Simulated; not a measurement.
# SnH2C (chair-type functionalised monolayer): the gap up the ladder of methods, part 2 of 2

What gap does each level of theory give for SnH2C (chair-type functionalised monolayer), and in what time?

Density functionals, hybrids and G0W0, plane waves, PAW. Known limits of the many-body steps: finite bands, screening cutoff and k mesh; no spin-orbit coupling in G0W0; screening cutoff under 40 eV in some runs; crude mesh.

So far. Step 5 (HSE06 on the 6×6×1 mesh): Over mesh and listed points the gap is 3.044 eV, direct, at k = Γ. HSE06 against PBE: 3.044 − 2.159 = +0.885 eV, with the same mesh, files and cutoff, and both edges at the same k points. The program's warnings for this run: xc potential rough in thin density. Step 6 (PBE0 on the 6×6×1 mesh): Over mesh and listed points the gap is 3.728 eV, direct, at k = Γ.

In doubt: masses and optical values from hybrid runs of this build are listed as unsure, which bears on the screening that GW takes from such a start.

## 7. G0W0@PBE, 6×6×1 mesh, 659 empty bands, screening to 90 eV, PAW set soft_1 files

G0W0 replaces the xc potential by a self-energy built once from the orbitals of the start. Levels are corrected in the window of bands that the input names, at points of the mesh.

This step: G0W0 on PBE, plane waves, PAW; PAW set soft_1.

input.yaml reads:

```yaml
crystal:
  lattice:
    - [3.6052135561, 0.0, 0.0]
    - [-1.8026067781, 3.1222065257, 0.0]
    - [0.0, 0.0, 30.2]
  atoms:
    - { symbol: C, position: [0.3333333333, 0.6666666667, 0.5214790811] }
    - { symbol: Sn, position: [0.6666666667, 0.3333333333, 0.4994250545] }
    - { symbol: H, position: [0.3333333333, 0.6666666667, 0.5579564169] }
    - { symbol: H, position: [0.6666666667, 0.3333333333, 0.4420435831] }
  periodic: [true, true, false]
kpoints:
  mp_grid: { grid: [6, 6, 1] }
hamiltonian:
  xc: pbe
  pseudopotentials: { kind: paw, paw: { folder: soft_1 } }
scf:
  occupations: { method: fixed }
  convergence: { dr2_threshold: 1.0e-10 }
gw:
  n_empty_bands: 659
  ecut_chi: 90.0
  qp_bands: [v2, c2]
  qp_kpoints: band_edges
  screening: { model: contour_deformation }
```

Started as:

```console
> dft run input.yaml --threads 4 --pin off --max-ram 17510MiB --backend cpu --events-out ev --progress --plain --runs-dir out
```

Numbers of over 12 decimals in the logs are rounded to 6 here.

What it wrote:

```text
[...]
Crystal: 4 atoms, lattice volume = 339.938 Å³
Basis set: ecut = 420 eV, 6557 PW (Γ)
Bands: 14, of which v1, the nominal top of the filled ones, is band 10 counted from 1 (9 counted from 0)
Symmetry: 6 space group operations
[...]
k-points: 7 of 36 (time reversal used)
[...]
1    12     -0.6229    -3.6252    -2.0215    -6.1994  0.8483    -0.0630    -0.0701  root
[...]
3     9     -7.2339   -16.5062     2.3119   -12.8333  0.7444    -8.6790    -8.5948  root
     3    10     -6.4526   -17.3186     1.8924   -14.5321  0.7429    -7.3743    -7.3466  root
     3    11     -1.6272    -7.6752    -3.3641   -11.7980  0.7861    -0.8513    -0.8685  root
     3    12     -0.1101    -5.8593    -3.4304   -10.1806  0.7908     0.8072     0.7808  root
[key lines of the parts left out:]
SCF converged after 12 iterations
Free energy (F): -6305.628096 eV
Fermi energy:    -4.908691 eV
```

The job ended after 8.1 min (4 threads of Arm Neoverse V1, shared host; peak memory 7.6 GiB).

This step gave:

- bands summed: 669
- plane waves in the screening matrix: 665
- G0W0 gap over the corrected points: 3.673 eV
- k of the valence top: 0, 0, 0
- k of the conduction bottom: 0, 0, 0
- starting gap on the mesh: 2.159 eV
- Z at the valence top: 0.7517
- Z at the conduction bottom: 0.7895
- least direct G0W0 gap over the corrected points: 3.673 eV

Over 4 of 7 irreducible mesh points the G0W0 gap is 3.673 eV, direct, at k = Γ. The PBE gap of this run on the mesh is 2.159 eV. The two states that bound the G0W0 gap lie that far apart at the start, so the correction of the gap is 3.673 − 2.159 = +1.514 eV.

## 8. G0W0@HSE06, 6×6×1 mesh, 306 empty bands, screening to 54 eV, PAW set soft_1 files

This step: G0W0 on HSE06, plane waves, PAW; PAW set soft_1.

Changes to input.yaml since step 7:

```diff
@@ -14,3 +14,3 @@
 hamiltonian:
-  xc: pbe
+  xc: hse06
   pseudopotentials: { kind: paw, paw: { folder: soft_1 } }
@@ -18,6 +18,5 @@
   occupations: { method: fixed }
-  convergence: { dr2_threshold: 1.0e-10 }
 gw:
-  n_empty_bands: 659
-  ecut_chi: 90.0
+  n_empty_bands: 306
+  ecut_chi: 54.0
   qp_bands: [v2, c2]
```

What it wrote:

```text
[...]
Crystal: 4 atoms, lattice volume = 339.938 Å³
Basis set: ecut = 420 eV, 6557 PW (Γ)
Bands: 14, of which v1, the nominal top of the filled ones, is band 10 counted from 1 (9 counted from 0)
Symmetry: 6 space group operations
[...]
k-points: 7 of 36 (time reversal used)
[...]
1    11     -1.2817    -5.0017    -2.2633    -7.9680  0.8524    -0.5718    -0.5787  root
     1    12     -0.3578    -3.5771    -1.5334    -5.6070  0.8913     0.1413     0.1386  root
[...]
3     9     -8.0192   -16.5461     2.1071   -13.6331  0.7926    -8.8376    -8.8251  root
     3    10     -7.1048   -17.3391     1.9021   -15.1439  0.7889    -7.3994    -7.3980  root
     3    11     -1.2560    -7.2292    -2.9390   -11.0096  0.8277    -0.4036    -0.4146  root
     3    12      0.3635    -5.4409    -2.8804    -9.2071  0.8359     1.2621     1.2492  root
[key lines of the parts left out:]
Free energy (F): -6309.872046 eV
Fermi energy:    -5.403575 eV
```

Elapsed: 5.8 min, on 4 threads; peak memory 2.1 GiB.

This step gave:

| Quantity | Value |
| --- | --- |
| bands summed | 316 |
| plane waves in the screening matrix | 301 |
| G0W0 gap over the corrected points | 4.059 eV |
| k of the valence top | 0, 0, 0 |
| k of the conduction bottom | 0, 0, 0 |
| starting gap on the mesh | 3.044 eV |
| Z at the valence top | 0.7981 |
| Z at the conduction bottom | 0.8347 |
| least direct G0W0 gap over the corrected points | 4.059 eV |

Over 4 of 7 irreducible mesh points the G0W0 gap is 4.059 eV, direct, at k = Γ. The HSE06 gap of this run on the mesh is 3.044 eV. The two states that bound the G0W0 gap lie that far apart at the start, so the correction of the gap is 4.059 − 3.044 = +1.015 eV. G0W0@HSE06 against G0W0@PBE with 316 bands (a further run, in the table below): 4.059 − 3.520 = +0.539 eV, with the same mesh, files and cutoffs, and both edges at the same k points.

## 9. The ladder

Each gap is the least one over the points named; times are wall times on shared hosts, not benchmarks. A G0W0 time includes the run's own self-consistent start. Runs with listed points see these and the mesh alone, so an edge that moves elsewhere is missed. Rows marked * are further runs, not shown as steps, whose inputs differ from the G0W0 step on the same start in the columns given; solver thresholds can differ too.

```
     level   mesh       files, cutoff  bands summed, screening                           points  gap (eV)  valence top  conduction bottom  least direct gap (eV)     time
       PBE  6×6×1  soft_1 PAW, 420 eV                        -                    mesh and path     2.159            Γ                  Γ                  2.159    4.1 s
   PBE+SOC  9×9×1  soft_1 PAW, 420 eV                        -                    mesh and path     2.123            Γ                  Γ                  2.123     28 s
    r2SCAN  9×9×1  soft_1 PAW, 500 eV                        -           mesh and listed points     2.479            Γ                  Γ                  2.479    8.9 s
     HSE06  6×6×1  soft_1 PAW, 420 eV                        -           mesh and listed points     3.044            Γ                  Γ                  3.044     73 s
      PBE0  6×6×1  soft_1 PAW, 420 eV                        -           mesh and listed points     3.728            Γ                  Γ                  3.728     75 s
 G0W0@PBE*  6×6×1  soft_1 PAW, 420 eV               118, 27 eV   4 of 7 irreducible mesh points     3.313            Γ                  Γ                  3.313     22 s
 G0W0@PBE*  6×6×1  soft_1 PAW, 420 eV               316, 54 eV   4 of 7 irreducible mesh points     3.520            Γ                  Γ                  3.520     99 s
  G0W0@PBE  6×6×1  soft_1 PAW, 420 eV               669, 90 eV   4 of 7 irreducible mesh points     3.673            Γ                  Γ                  3.673  8.1 min
 G0W0@PBE*  9×9×1  soft_1 PAW, 420 eV               316, 54 eV  5 of 12 irreducible mesh points     3.578            Γ                  Γ                  3.578  4.8 min
 G0W0@PBE*  3×3×1  soft_1 PAW, 420 eV               316, 54 eV   2 of 3 irreducible mesh points     3.014            Γ                  Γ                  3.014     29 s
G0W0@HSE06  6×6×1  soft_1 PAW, 420 eV               316, 54 eV   4 of 7 irreducible mesh points     4.059            Γ                  Γ                  4.059  5.8 min
```

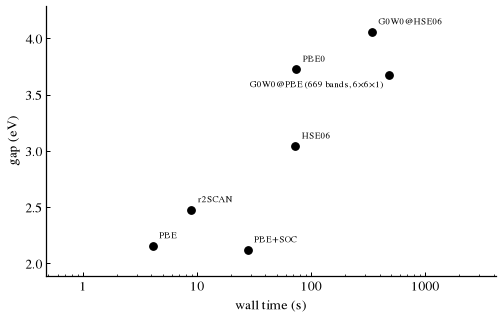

Gap against wall time for the runs shown as steps.

## 10. Outcome

| Item | Value |
| --- | --- |
| PBE, over mesh and path | 2.159 eV |
| PBE+SOC, over mesh and path | 2.123 eV |
| r2SCAN, over mesh and listed points | 2.479 eV |
| HSE06, over mesh and listed points | 3.044 eV |
| PBE0, over mesh and listed points | 3.728 eV |
| G0W0@PBE (669 bands, 6×6×1), over 4 of 7 irreducible mesh points | 3.673 eV |
| G0W0@HSE06, over 4 of 7 irreducible mesh points | 4.059 eV |
| known limits | finite bands, screening cutoff and k mesh; no spin-orbit coupling in G0W0; screening cutoff under 40 eV in some runs; crude mesh |

What this shows: The rows run from 2.123 eV (PBE+SOC) to 4.059 eV (G0W0@HSE06). They differ in mesh, plane-wave cutoff, bands and screening cutoff of G0W0 and the points over which the gap was sought as well as in level, so only pairs that share these are like for like. HSE06 against PBE: 3.044 − 2.159 = +0.885 eV, with the same mesh, files and cutoff, and both edges at the same k points. PBE0 against HSE06: 3.728 − 3.044 = +0.684 eV, with the same mesh, files and cutoff, and both edges at the same k points. G0W0@HSE06 against G0W0@PBE with 316 bands: 4.059 − 3.520 = +0.539 eV, with the same mesh, files and cutoffs, and both edges at the same k points. G0W0@PBE (669 bands, 6×6×1) moves the gap of its own start on the mesh by 3.673 − 2.159 = +1.514 eV, between the same two levels. Both edges that PBE shows over mesh and path lie at k points where levels were corrected. Levels at other points were not corrected, so a lower G0W0 gap elsewhere in the zone is not ruled out. G0W0@HSE06 moves the gap of its own start on the mesh by 4.059 − 3.044 = +1.015 eV, between the same two levels. Both edges that HSE06 shows over mesh and listed points lie at k points where levels were corrected. Levels at other points were not corrected, so a lower G0W0 gap elsewhere in the zone is not ruled out. What spin-orbit coupling does to the G0W0 levels was not computed, so no sum with the G0W0 gap is formed. For G0W0@PBE: from 118 bands and 27 eV to 669 bands and 90 eV the gap moves by 3.673 − 3.313 = +0.360 eV (rung by rung 3.313, 3.520, 3.673 eV); bands and screening cutoff rise together, so their parts are not told apart. A line in one over the bands through the two highest rungs gives 3.673 + (3.673 − 3.520) × 316 / (669 − 316) = 3.810 eV, and through the pair below 3.520 + (3.520 − 3.313) × 118 / (316 − 118) = 3.643 eV. The two differ by 0.167 eV, not under the 0.030 eV asked, so the law does not hold well over these rungs and the limit is not known. The other G0W0 rows are shown at one basis each (316 bands), so their distance from the limit is not known here. With the 9×9×1 mesh in place of the 6×6×1 mesh and all else as in the G0W0@PBE row with 316 bands, the gap differs by 3.578 − 3.520 = +0.058 eV, and that of the start by 2.163 − 2.159 = +0.004 eV. With the 3×3×1 mesh in place of the 6×6×1 mesh and all else as in the G0W0@PBE row with 316 bands, the gap differs by 3.014 − 3.520 = −0.506 eV, and that of the start by 2.102 − 2.159 = −0.057 eV. The G0W0 runs are scalar-relativistic. G0W0 is shown with one set of atomic data (soft_1 PAW), so the error from the files is not known here. A screening cutoff under 40 eV is crude: G0W0@PBE with 118 bands at 27 eV. The 3×3×1 mesh is crude for this cell: the images of its supercell lie only 11 Å apart. Failed or unusable runs of this series, left out of the table: G0W0@PBE (6×6×1 mesh, soft_1 PAW files, 420 eV, 1210 empty bands) reached its time limit after 25 min.

[Paths, hosts, dates, memory and timing lines, banners, echoed tables and standing remarks are left out of the program output.]

[Logs are printed without paths, hosts, clocks, repeated set-up lines and the standing remarks that a program may print on its own settings, such as how far it seeks lower states.]

[Runs of the session that timed out or met a known fault of the program may be left out.]

[Cells called generated may have been cut or substituted from an entry of the Crystallography Open Database or the Materials Project.]

[Hosts, paths, dates, database ids (printed as entryN), source tags and the programs' standing remarks are cut or masked in the printed files.]
